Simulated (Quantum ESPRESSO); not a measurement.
# Infrared lines of GeCl₂

GeCl₂ (space group P3̄m1, No. 164); a = 3.851 Å and c = 6.237 Å. Zone-centre modes computed with PBEsol in Quantum ESPRESSO (a plane-wave cutoff of 612 eV and 9 × 9 × 4 k-points), at the computed lattice constants. Each line is drawn with a width of 6 cm⁻¹, chosen for the plot; the lines are those of transverse modes, and the longitudinal ones of polar modes lie higher.

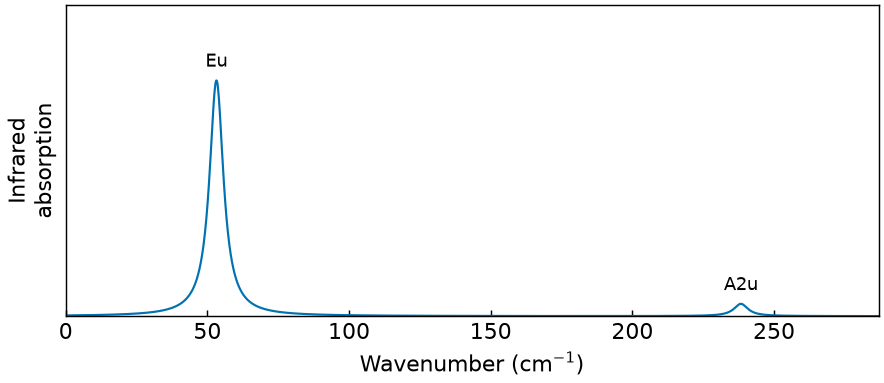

Of the 9 modes at the zone centre three are acoustic. The other 6 lie at four frequencies. The strongest infrared line is the Eu one at 53.2 cm⁻¹.

This is a hypothetical crystal: its structure was drawn up for calculations, not measured. Its layers are held together partly by dispersion forces, which PBEsol leaves out, so spacings and soft modes between them are uncertain.

Measured cost of this study's runs, whether or not they are used above (PBEsol, GeCl2, 3 atoms, k-mesh 9×9×4, cutoff 45 Ry), on shared hosts:

| program | run | hardware | wall time |
| --- | --- | --- | --- |
| Quantum ESPRESSO's pw.x | SCF | 4 MPI ranks of Arm Neoverse V1 | 13 s |
| Quantum ESPRESSO's ph.x | phonons by linear response | 4 MPI ranks of Arm Neoverse V1 | 5.9 min |
| Quantum ESPRESSO's dynmat.x | zone-centre modes, IR and Raman | 1 thread of Arm Neoverse V1 | 0.45 s |

Each time is that of one step. Some steps read the files of earlier runs, which need not all be listed here.

[This study's Quantum ESPRESSO runs used version 7.5.]
